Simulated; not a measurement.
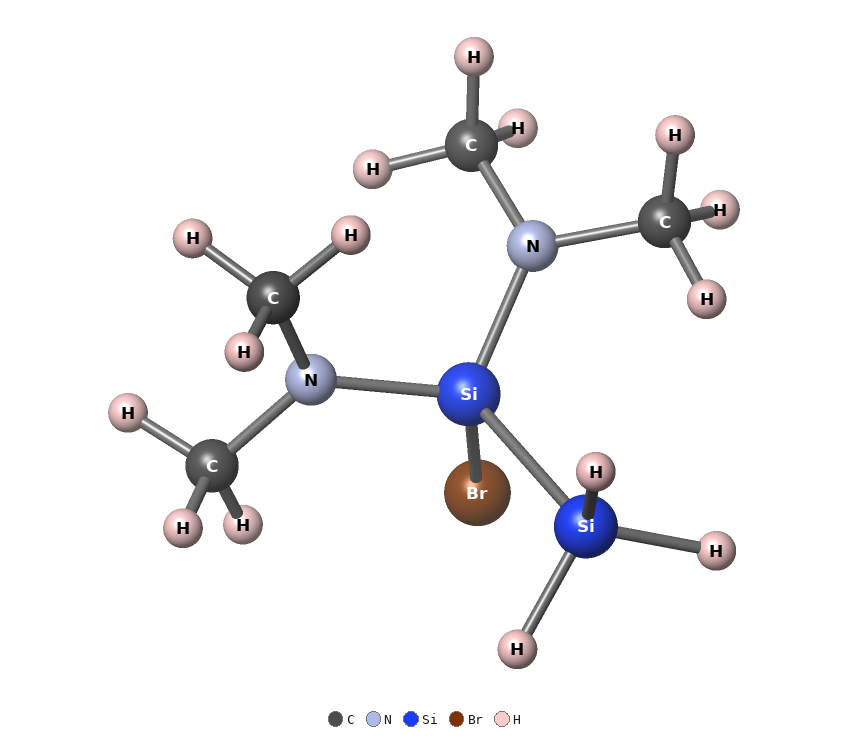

The geometry was computed by an optimisation with PBE0-D4/def2-TZVP. No frequency run is at hand to confirm it as a minimum. Properties computed with RKS PBE-D4/def2-TZVPP.

Computed properties:

The species is C4H15BrN2Si2 (`CN(C)[Si]([SiH3])(Br)N(C)C`).
- dipole moment: 2.51 D
- HOMO energy (Kohn–Sham orbital): −5.25 eV
- LUMO energy (Kohn–Sham orbital): −0.67 eV
- HOMO–LUMO gap: 4.58 eV
- dispersion correction: −75.9 kJ/mol

The PBE-D4/def2-TZVPP single point behind this (24 atoms in its input) took 57 s of wall time on one NVIDIA H100 GPU, with 4 threads (processor not recorded). The GPU was shared, so the time is rough. The program was a development build.
